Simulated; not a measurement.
# C2H5AlFNOS: molecular dynamics, part 2 of 2

The plan is to follow the molecule's vibrations and see whether its bonds hold. The start is relaxed first. Runs: 213 steps of 0.25 fs at constant energy, with velocities drawn for 1000 K; 250 steps of 1 fs at constant energy, with velocities drawn for 1000 K. SMILES of the start: FCN=C(S)[O][AlH2].

RKS PBE0-D4/STO-3G. The steps go on from the part before.

## Step 7: Frames from the trajectory

Positions (Å) and forces (eV/Å):

```xyz
12
time_fs=6.8 T=629 dE=0.4805
F    -2.365   -1.479   -1.796    0.736   -0.048   -0.232
C    -1.130   -1.060   -1.252   -2.082   -0.805    0.758
N    -1.497   -0.093   -0.182    0.988    1.760    2.029
C    -0.413    0.188    0.573   -2.131    0.882   -1.164
S    -0.485    1.377    1.928   -0.098   -0.343    0.007
O     0.800   -0.295    0.295    2.705   -0.126    0.018
Al    2.315    0.591    0.507   -1.473   -1.464   -0.295
H    -0.635   -1.870   -0.707    0.608   -1.187   -0.277
H    -0.460   -0.677   -2.017    0.722    0.588   -0.902
H    -1.698    1.813    1.570   -0.545    0.198    0.001
H     2.211    2.045    0.871    0.380   -0.217   -0.119
H     3.317   -0.497    0.192    0.191    0.761    0.175
12
time_fs=13.2 T=481 dE=0.6722
F    -2.349   -1.493   -1.783    0.148   -0.185   -0.557
C    -1.130   -1.077   -1.260    1.118   -1.042   -0.517
N    -1.508   -0.071   -0.191   -1.306   -0.433   -0.433
C    -0.494    0.167    0.568    3.641    1.616    0.511
S    -0.440    1.364    1.929   -2.329    0.855   -0.810
O     0.794   -0.277    0.266    0.066    0.058    0.427
Al    2.284    0.603    0.532   -1.804   -0.996   -0.126
H    -0.564   -1.987   -0.801   -0.746    1.192   -0.470
H    -0.402   -0.669   -2.091   -1.309   -0.221    1.263
H    -1.526    2.142    1.433    1.399   -1.080    0.811
H     2.286    2.028    0.969    0.334    0.030   -0.111
H     3.240   -0.466    0.167    0.787    0.206    0.011
12
time_fs=20.0 T=555 dE=0.5761
F    -2.333   -1.513   -1.783   -1.249   -0.815   -0.949
C    -1.134   -1.114   -1.270   -0.853    1.815    0.509
N    -1.542   -0.056   -0.198    1.123   -0.795    1.191
C    -0.481    0.196    0.564    0.765    0.627   -1.554
S    -0.410    1.355    1.927    0.991   -1.392    1.545
O     0.795   -0.259    0.245   -0.811   -0.665    0.115
Al    2.229    0.598    0.556    1.193   -0.054    0.043
H    -0.564   -1.981   -0.920    0.610   -0.458    0.770
H    -0.540   -0.579   -2.025    0.624    0.219   -0.635
H    -1.176    2.283    1.447   -1.544    1.452   -1.041
H     2.465    2.018    1.018   -0.304   -0.321   -0.193
H     3.396   -0.305    0.168   -0.545    0.388    0.199
12
time_fs=26.5 T=498 dE=0.6491
F    -2.338   -1.547   -1.802   -0.243   -0.576   -0.280
C    -1.145   -1.102   -1.268   -0.588    1.322    0.492
N    -1.549   -0.064   -0.176    1.746   -0.176    1.218
C    -0.437    0.249    0.518   -2.196    0.092   -1.181
S    -0.385    1.345    1.934   -1.110    1.834   -0.200
O     0.780   -0.259    0.227    0.489   -1.235   -0.590
Al    2.188    0.592    0.580    1.623    0.930    0.303
H    -0.507   -1.929   -0.859   -0.137    0.101   -0.035
H    -0.578   -0.525   -2.032    0.412   -0.207   -0.292
H    -1.004    2.481    1.341    0.716   -1.606    0.649
H     2.543    1.966    1.019   -0.759    0.457    0.134
H     3.454   -0.070    0.212    0.045   -0.938   -0.219
12
time_fs=33.2 T=560 dE=0.5691
F    -2.348   -1.595   -1.827    1.066    0.570    0.667
C    -1.175   -1.046   -1.257    0.876   -1.079   -0.876
N    -1.518   -0.079   -0.128   -2.399   -0.095   -1.718
C    -0.442    0.308    0.440    2.202   -0.022    2.174
S    -0.366    1.345    1.946   -0.502   -0.347   -0.224
O     0.773   -0.288    0.195    0.428   -0.035   -0.547
Al    2.172    0.598    0.609    1.469    0.732   -0.009
H    -0.492   -1.854   -0.782   -1.016    0.608   -0.719
H    -0.515   -0.565   -2.097   -1.119   -0.338    1.274
H    -0.744    2.448    1.280   -0.157    0.510   -0.028
H     2.341    2.039    1.049   -0.268   -0.415   -0.248
H     3.445   -0.127    0.212   -0.580   -0.089    0.254
12
time_fs=40.0 T=458 dE=0.7017
F    -2.339   -1.631   -1.839   -0.028    0.810    0.282
C    -1.214   -1.018   -1.258   -1.413   -1.157    0.325
N    -1.539   -0.089   -0.114   -0.089    1.815    0.251
C    -0.401    0.357    0.419   -0.894   -2.279    0.309
S    -0.354    1.344    1.952   -0.677   -0.420   -0.189
O     0.780   -0.317    0.149    0.683    1.313    0.049
Al    2.176    0.614    0.637   -0.615   -0.571   -0.538
H    -0.625   -1.813   -0.823    1.181   -1.151    0.451
H    -0.609   -0.539   -2.016    0.706    0.846   -1.022
H    -0.539    2.492    1.279   -0.071    0.515    0.024
H     2.025    2.050    1.000    0.713    0.098   -0.260
H     3.304   -0.289    0.289    0.504    0.182    0.320
12
time_fs=46.5 T=492 dE=0.6570
F    -2.330   -1.649   -1.845   -1.212    0.253   -0.069
C    -1.256   -1.034   -1.258    1.835   -0.114    0.307
N    -1.568   -0.055   -0.102    1.245    0.656    0.429
C    -0.380    0.337    0.417   -1.987   -1.599   -0.273
S    -0.353    1.341    1.954   -0.148    1.136   -0.861
O     0.802   -0.315    0.104    0.093    1.216    0.244
Al    2.173    0.621    0.656   -0.193   -0.706   -0.424
H    -0.579   -1.870   -0.874   -0.086    0.828   -0.160
H    -0.683   -0.415   -2.015   -0.150   -0.555    0.106
H    -0.325    2.623    1.347   -0.113   -1.632    0.569
H     1.991    2.098    0.862    0.778   -0.202   -0.280
H     3.323   -0.357    0.485   -0.062    0.721    0.412
12
time_fs=53.2 T=589 dE=0.5320
F    -2.344   -1.663   -1.849   -0.263    0.018    0.831
C    -1.259   -1.050   -1.251    1.456    1.544   -1.143
N    -1.571   -0.006   -0.083   -0.973   -2.044   -1.688
C    -0.409    0.266    0.414    2.017    1.192    1.428
S    -0.353    1.339    1.952    0.317   -2.978    0.784
O     0.825   -0.281    0.064   -1.292    0.243    0.046
Al    2.164    0.619    0.671    0.291    0.761    0.387
H    -0.444   -1.784   -0.915   -1.058    0.457   -0.042
H    -0.759   -0.390   -2.061   -0.380   -0.782    0.845
H    -0.163    2.511    1.435    0.164    2.008   -1.507
H     2.253    2.123    0.597   -0.121   -0.322   -0.094
H     3.390   -0.216    0.864   -0.158   -0.097    0.153
```

Reading of run 1. The temperature starts at 1000 K and averages 502 K in the second half, where it ranges from 321 to 670 K; a mean near half the start is what vibrations about a minimum give, since they share energy equally between motion and strain. The total energy strays from its start by at most 0.10 meV/atom, 0.2 % of the mean kinetic energy, so a step of 0.25 fs is short enough over this time. The bonds all hold.

## Step 8: Run 2

250 steps of 1 fs at constant energy, with velocities drawn for 1000 K, starting from the last frame of an earlier run, with new velocities. H is given a mass of 2.014 u.

Contents of input.yaml:

```yaml
crystal:
  periodic: [false, false, false]
  atoms:
    - { symbol: F, position_ang: [-2.344009, -1.662503, -1.848813] }
    - { symbol: C, position_ang: [-1.258967, -1.049498, -1.250638] }
    - { symbol: "N", position_ang: [-1.571135, -0.005645, -0.083345] }
    - { symbol: C, position_ang: [-0.409508, 0.266167, 0.413956] }
    - { symbol: S, position_ang: [-0.352666, 1.339526, 1.95156] }
    - { symbol: O, position_ang: [0.824592, -0.281463, 0.063904] }
    - { symbol: Al, position_ang: [2.164522, 0.618509, 0.67094] }
    - { symbol: H, position_ang: [-0.443584, -1.783573, -0.914718] }
    - { symbol: H, position_ang: [-0.75873, -0.389948, -2.060636] }
    - { symbol: H, position_ang: [-0.16281, 2.510897, 1.435187] }
    - { symbol: H, position_ang: [2.25328, 2.123269, 0.596453] }
    - { symbol: H, position_ang: [3.39036, -0.216375, 0.864169] }
basis:
  gaussian: { orbitals: STO-3G }
hamiltonian:
  xc: pbe0
  dispersion: d4
md:
  timestep: 1.0
  n_steps: 250
  ensemble: nve
  temperature: 1000.0
  initial_velocities: maxwell_boltzmann
  seed: 80120
  masses: [{ species: H, mass: 2.014 }]
scf:
  lower_state_search: "off"
```

Command:

```bash
$ dft run input.yaml --threads 1 --pin off --max-ram 2048MiB --backend cpu --events-out ev --progress --plain --runs-dir out
```

The program printed, shortened:

```text
Warning: RAYON_NUM_THREADS=1 ignored (pool sized by the plan → 1); use --threads N
[...]
Functional definition: PBE0
[...]
693 factors; integrals over basis functions are off by at most 1.6e-5 eV
[...]
mean field -25514.16858983 eV, -937.6284015516 hartree, gradient 6.7e-6 eV, S^2 0.000000; 0 other end points of the search recorded, 0 dependent functions left out
[...]
reference -25514.16860661 eV, -937.6284021684 hartree; 35, 35 occupied and 13, 13 virtual orbitals, 693 factors
md step     0: t =     0.00 fs  T =  1000.0 K  F+E_penalty+E_count = -25514.43671944 eV  E_kin = 1.292600 eV  conserved = -25513.14411946 eV  (14 SCF iters)
[...]
md step    17: t =    17.00 fs  T =   805.4 K  F+E_penalty+E_count = -25514.18114041 eV  E_kin = 1.041029 eV  conserved = -25513.14011133 eV  (21 SCF iters, 3 dispersion substeps)
[...]
md step    34: t =    34.00 fs  T =   948.2 K  F+E_penalty+E_count = -25514.36396854 eV  E_kin = 1.225708 eV  conserved = -25513.13826084 eV  (21 SCF iters, 3 dispersion substeps)
[...]
md step    51: t =    51.00 fs  T =  1465.3 K  F+E_penalty+E_count = -25515.04035653 eV  E_kin = 1.894061 eV  conserved = -25513.14629599 eV  (21 SCF iters, 3 dispersion substeps)
[...]
md step    68: t =    68.00 fs  T =   607.7 K  F+E_penalty+E_count = -25513.91984307 eV  E_kin = 0.785470 eV  conserved = -25513.13437296 eV  (21 SCF iters, 3 dispersion substeps)
md step    69: t =    69.00 fs  T =   541.8 K  F+E_penalty+E_count = -25513.83336951 eV  E_kin = 0.700346 eV  conserved = -25513.13302368 eV  (21 SCF iters, 3 dispersion substeps)
```

## Step 9: The output, continued: dynamics from the last frame of an earlier run

The log, continued, shortened:

```text
md step    70: t =    70.00 fs  T =   558.4 K  F+E_penalty+E_count = -25513.85612079 eV  E_kin = 0.721794 eV  conserved = -25513.13432677 eV  (21 SCF iters, 3 dispersion substeps)
[...]
md step    93: t =    93.00 fs  T =  1164.3 K  F+E_penalty+E_count = -25514.64362336 eV  E_kin = 1.504953 eV  conserved = -25513.13867068 eV  (21 SCF iters, 3 dispersion substeps)
[...]
md step   116: t =   116.00 fs  T =   710.3 K  F+E_penalty+E_count = -25514.06053930 eV  E_kin = 0.918134 eV  conserved = -25513.14240510 eV  (21 SCF iters, 3 dispersion substeps)
[...]
md step   139: t =   139.00 fs  T =  1017.7 K  F+E_penalty+E_count = -25514.45175968 eV  E_kin = 1.315421 eV  conserved = -25513.13633855 eV  (21 SCF iters, 3 dispersion substeps)
[...]
md step   160: t =   160.00 fs  T =   972.6 K  F+E_penalty+E_count = -25514.39757009 eV  E_kin = 1.257133 eV  conserved = -25513.14043753 eV  (21 SCF iters, 3 dispersion substeps)
md step   161: t =   161.00 fs  T =   909.2 K  F+E_penalty+E_count = -25514.31615149 eV  E_kin = 1.175178 eV  conserved = -25513.14097381 eV  (21 SCF iters, 3 dispersion substeps)
```

## Step 10: The log goes on: dynamics from the last frame of an earlier run

Output, continued, shortened:

```text
md step   162: t =   162.00 fs  T =   833.3 K  F+E_penalty+E_count = -25514.21742047 eV  E_kin = 1.077076 eV  conserved = -25513.14034451 eV  (21 SCF iters, 3 dispersion substeps)
[...]
md step   180: t =   180.00 fs  T =  1492.4 K  F+E_penalty+E_count = -25515.07174899 eV  E_kin = 1.929093 eV  conserved = -25513.14265607 eV  (21 SCF iters, 3 dispersion substeps)
[...]
md step   198: t =   198.00 fs  T =  1081.8 K  F+E_penalty+E_count = -25514.54056285 eV  E_kin = 1.398282 eV  conserved = -25513.14228044 eV  (21 SCF iters, 3 dispersion substeps)
[...]
md step   216: t =   216.00 fs  T =  1014.6 K  F+E_penalty+E_count = -25514.45302463 eV  E_kin = 1.311458 eV  conserved = -25513.14156621 eV  (21 SCF iters, 3 dispersion substeps)
[...]
Atom 4 at    -0.329316     1.311408     1.970257 Å, force    -0.092265    -1.449071    -0.549285 eV/Å
Atom 5 at     0.721212     0.020222    -0.138359 Å, force     0.504277    -0.372424    -1.653646 eV/Å
Atom 6 at     2.150090     0.620365     0.568355 Å, force    -1.193211     2.385286     1.219110 eV/Å
Atom 7 at    -1.500341    -2.294082    -0.446690 Å, force     1.037034    -0.490233    -0.401379 eV/Å
Atom 8 at    -0.303882    -1.093196    -1.360857 Å, force     1.765676    -0.593700     0.710801 eV/Å
Atom 9 at    -0.167382     2.377465     1.197282 Å, force     0.046362     1.118734    -0.301861 eV/Å
Atom 10 at     2.255049     2.088058     0.964581 Å, force     0.495288    -0.616194    -0.615663 eV/Å
Atom 11 at     2.951566    -0.534397     0.721848 Å, force     1.730558    -1.379786     0.267436 eV/Å
Dipole moment:     0.960778     0.343968     0.065027 e Å
Checks for a lower state left out: stability, starts, cluster_reference, orbital_swaps, neighbouring_geometries, increment
```

Wall time 11 min (1 thread of Arm Neoverse V1, shared host); peak memory 0.12 GiB.

## Step 11: Frames and traces

The trajectory, every 10 steps (energies from step 0):

```csv
time (fs),T (K),potential energy change (meV/atom),total energy change (meV/atom)
0.0,1000,0.0,0.00
10.0,713,31.4,0.47
20.0,873,14.0,0.32
30.0,877,13.5,0.32
40.0,1092,-9.2,0.75
50.0,1387,-41.6,0.07
60.0,1235,-25.3,0.01
70.0,558,48.4,0.82
80.0,1435,-47.2,-0.36
90.0,1400,-42.8,0.24
100.0,960,4.6,0.26
110.0,523,51.9,0.54
120.0,548,49.2,0.52
130.0,707,32.0,0.39
140.0,1110,-11.3,0.53
150.0,1421,-45.0,0.36
160.0,973,3.3,0.31
170.0,819,20.0,0.43
180.0,1492,-52.9,0.12
190.0,1602,-64.9,-0.12
200.0,835,18.3,0.58
210.0,958,4.9,0.32
220.0,800,21.9,0.37
230.0,569,46.9,0.49
240.0,615,42.1,0.56
250.0,539,50.3,0.62
```

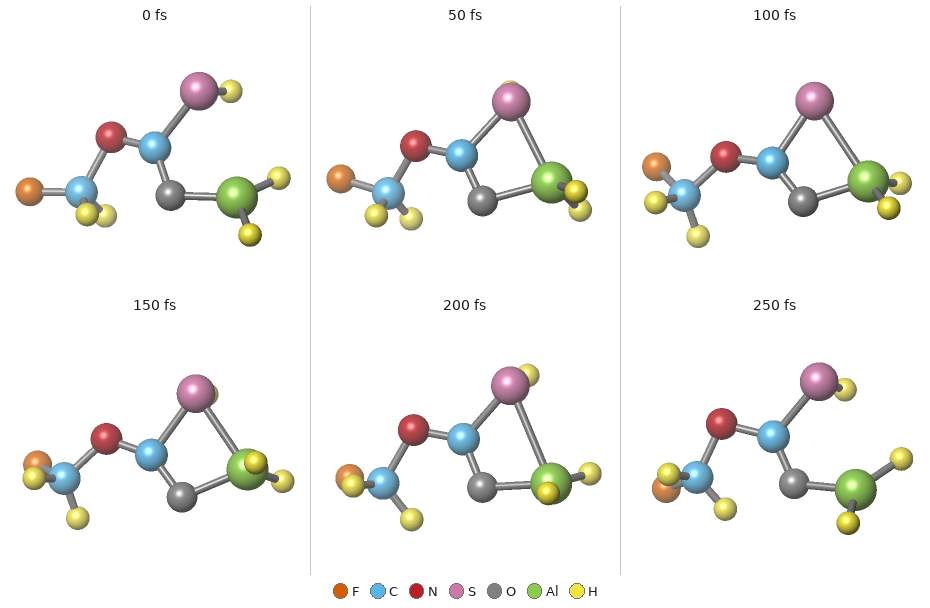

The system at six times, viewed from a chosen angle. Sticks join atoms within a bonding distance in each frame.

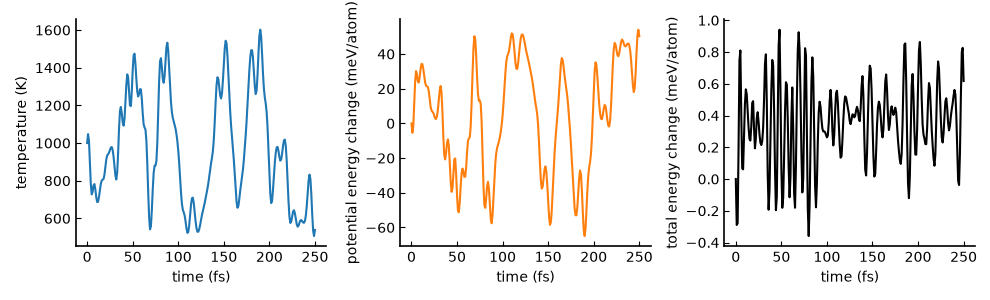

Traces against time; each panel has its own scale.

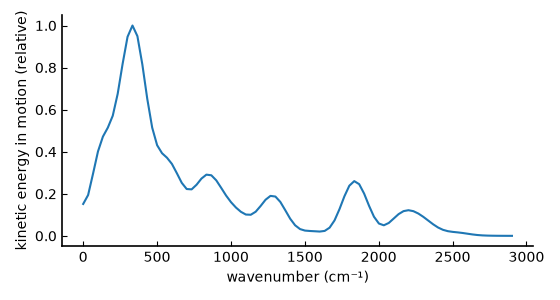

Power spectrum of the mass-weighted velocities; a run of 250 fs resolves no finer than about 270 cm⁻¹.

Maxima of the velocity power spectrum (cm⁻¹, relative height; resolution about 270 cm⁻¹): 330 (100), 830 (29), 1270 (19), 1830 (26), 2200 (12).

## Step 12: Snapshots as a file

Positions (Å) and forces (eV/Å):

```xyz
12
time_fs=31.0 T=828 dE=0.2286
F    -2.517   -1.433   -1.814   -2.883   -1.387   -1.639
C    -1.291   -1.137   -1.412    1.856    2.109    2.702
N    -1.553   -0.329   -0.067    3.094   -0.048    0.928
C    -0.360    0.020    0.485   -1.978    0.871   -0.231
S    -0.277    1.362    1.861    0.861   -2.742    0.669
O     0.898   -0.290    0.168    0.445   -0.803   -0.984
Al    2.187    0.764    0.784   -2.705    2.565   -0.863
H    -0.567   -1.969   -1.394   -0.018   -0.907    0.732
H    -0.785   -0.397   -2.025    0.359    0.982   -1.324
H    -0.395    2.302    0.976   -0.369    1.783   -1.461
H     2.180    2.271    0.165    0.411   -2.271    0.889
H     3.148   -0.142    1.395    0.926   -0.153    0.581
12
time_fs=62.0 T=1099 dE=-0.1215
F    -2.673   -1.240   -1.819   -1.049    0.165   -0.290
C    -1.400   -1.148   -1.320   -1.879    0.748    2.437
N    -1.415   -0.379    0.058    2.338   -0.473   -1.296
C    -0.131   -0.093    0.337   -2.834   -0.365    0.860
S    -0.086    1.253    1.693   -1.068   -1.261    2.304
O     1.130   -0.422    0.034   -0.622   -0.458   -0.090
Al    1.890    0.925    0.954    3.081   -0.038    0.996
H    -0.994   -2.126   -1.237    1.142   -2.195    0.538
H    -0.774   -0.573   -1.934    1.756    1.519   -2.198
H    -0.801    2.067    0.992   -1.129    1.863   -1.465
H     2.476    1.774   -0.044    0.373    1.153   -1.037
H     2.582    0.840    2.313   -0.109   -0.658   -0.757
12
time_fs=94.0 T=1134 dE=-0.1690
F    -2.803   -1.031   -1.730    2.007   -0.045   -0.225
C    -1.426   -1.368   -1.340   -2.925    1.211   -0.980
N    -1.221   -0.455   -0.163   -2.194   -1.531   -1.354
C    -0.126   -0.170    0.391    3.721    1.414    0.049
S    -0.284    1.219    1.669    1.839   -1.229    1.983
O     1.213   -0.344    0.162   -1.275   -0.356   -0.197
Al    2.070    1.023    0.984    0.193   -2.917    1.836
H    -1.592   -2.412   -1.039    1.137   -0.838    0.513
H    -0.728   -1.291   -2.255   -0.469    0.145    1.282
H    -0.639    2.103    0.784   -0.628    1.479   -1.448
H     2.324    2.206    0.227    0.087    1.529   -0.912
H     3.203    0.302    1.839   -1.493    1.140   -0.549
12
time_fs=125.0 T=593 dE=0.5308
F    -2.796   -0.980   -1.791    1.427    0.351    0.091
C    -1.522   -1.456   -1.266   -2.368   -1.288   -1.688
N    -1.151   -0.589   -0.166   -1.921    0.242   -0.646
C    -0.126    0.016    0.258    2.870   -0.612    0.677
S    -0.363    1.225    1.675    1.132   -2.031    1.500
O     1.228   -0.339    0.154   -0.515    1.836    0.294
Al    2.188    0.978    1.003   -1.686    0.906   -0.703
H    -1.906   -2.443   -0.851    1.424    0.163    0.148
H    -0.844   -1.662   -2.194   -0.306    0.596    1.637
H    -0.581    2.325    1.006   -0.323    1.392   -1.304
H     1.941    2.507    0.762    0.632   -1.371   -0.233
H     3.527    0.507    1.494   -0.367   -0.185    0.227
12
time_fs=156.0 T=1260 dE=-0.3310
F    -2.622   -1.048   -1.891   -1.971    0.857   -1.333
C    -1.548   -1.393   -1.148    2.098   -2.354   -0.162
N    -1.383   -0.420   -0.046    3.178    1.015    1.772
C    -0.097   -0.105    0.299   -4.008   -0.984   -0.992
S    -0.139    1.158    1.722   -0.203   -0.230    1.021
O     1.135   -0.230   -0.145    1.030    0.494    0.885
Al    1.983    1.042    1.044   -0.266   -0.375   -3.499
H    -1.745   -2.435   -0.714    0.301    0.653    0.046
H    -0.646   -1.523   -1.838   -0.254    0.287    0.554
H    -0.559    1.993    0.809   -0.837    1.667   -0.834
H     2.557    2.028   -0.006   -0.372   -0.331    1.267
H     2.409    0.335    2.206    1.305   -0.700    1.274
12
time_fs=188.0 T=1475 dE=-0.6103
F    -2.404   -1.136   -2.001   -3.433    0.769   -2.076
C    -1.467   -1.408   -1.118    5.311    0.242    1.244
N    -1.493   -0.459    0.107    0.945    0.519    0.418
C    -0.301    0.073    0.378   -0.180   -0.635   -0.960
S    -0.169    1.281    1.837    1.169   -1.654    0.110
O     0.964   -0.111   -0.192   -2.808   -0.691   -0.175
Al    2.026    0.802    0.822    0.841    0.667    2.889
H    -1.434   -2.482   -0.818   -0.482   -0.095    0.580
H    -0.451   -1.224   -1.621   -0.490   -0.322    0.394
H    -0.754    2.377    1.354   -0.310    0.625   -0.865
H     2.614    2.073    0.370    0.025    0.432   -0.581
H     2.737    0.102    2.005   -0.589    0.142   -0.980
12
time_fs=219.0 T=908 dE=0.1205
F    -2.194   -1.180   -2.031   -1.503   -0.192   -0.639
C    -1.276   -1.370   -1.021   -0.621    0.445   -0.992
N    -1.599   -0.414    0.119    0.323   -0.399    0.320
C    -0.468    0.147    0.451    1.242    1.774    1.553
S    -0.330    1.330    1.934    0.282   -1.727   -0.179
O     0.775    0.037   -0.084   -2.488   -1.862   -1.621
Al    2.133    0.635    0.659    2.886   -0.160    1.335
H    -1.286   -2.429   -0.676    0.197   -0.057    0.290
H    -0.335   -1.072   -1.501    1.401   -0.390    0.413
H    -0.207    2.389    1.145   -0.052    0.932   -0.648
H     2.450    2.045    0.404   -0.010    0.735    0.073
H     3.345   -0.368    0.873   -1.657    0.901    0.095
12
time_fs=250.0 T=539 dE=0.6038
F    -2.072   -1.243   -2.100   -0.703    0.306    0.645
C    -1.273   -1.311   -0.926   -2.954   -1.192   -1.879
N    -1.651   -0.377    0.187    3.139    2.318    0.150
C    -0.450    0.250    0.428   -3.776   -0.035    2.409
S    -0.329    1.311    1.970   -0.092   -1.449   -0.549
O     0.721    0.020   -0.138    0.504   -0.372   -1.654
Al    2.150    0.620    0.568   -1.193    2.385    1.219
H    -1.500   -2.294   -0.447    1.037   -0.490   -0.401
H    -0.304   -1.093   -1.361    1.766   -0.594    0.711
H    -0.167    2.377    1.197    0.046    1.119   -0.302
H     2.255    2.088    0.965    0.495   -0.616   -0.616
H     2.952   -0.534    0.722    1.731   -1.380    0.267
```

Reading of run 2. The temperature starts at 1000 K and averages 960 K in the second half, where it ranges from 506 to 1602 K. The total energy strays from its start by at most 0.94 meV/atom, 0.9 % of the mean kinetic energy, which is good for a step of 1 fs. The bonds all hold.

## Step 13: Summary of results

What follows sums up all 2 parts.

| quantity | value |
| --- | --- |
| relaxation of the start | 31 moves, 1.405 eV lower |
| run 1: length | 213 steps of 0.25 fs |
| run 1: temperature, first and last step | 1000 and 589 K |
| run 1: temperature, second half | mean 502 K, from 321 to 670 K |
| run 1: potential energy, second half | +54 meV/atom from this run's first step |
| run 1: largest change of the total energy | 0.10 meV/atom |
| run 1: bonds formed or broken | 0 |
| run 2: length | 250 steps of 1 fs |
| run 2: temperature, first and last step | 1000 and 539 K |
| run 2: temperature, second half | mean 960 K, from 506 to 1602 K |
| run 2: potential energy, second half | +5 meV/atom from this run's first step |
| run 2: largest change of the total energy | 0.94 meV/atom |
| run 2: bonds formed or broken | 0 |

**Reading.** Mean temperatures of the second halves: 502 K, 960 K. No bond formed or broke in any run. 250 fs on 12 atoms is far too short and small for converged averages. The nuclei move classically, without zero-point motion, which matters most for hydrogen. The basis is very small, so the numbers are rough.
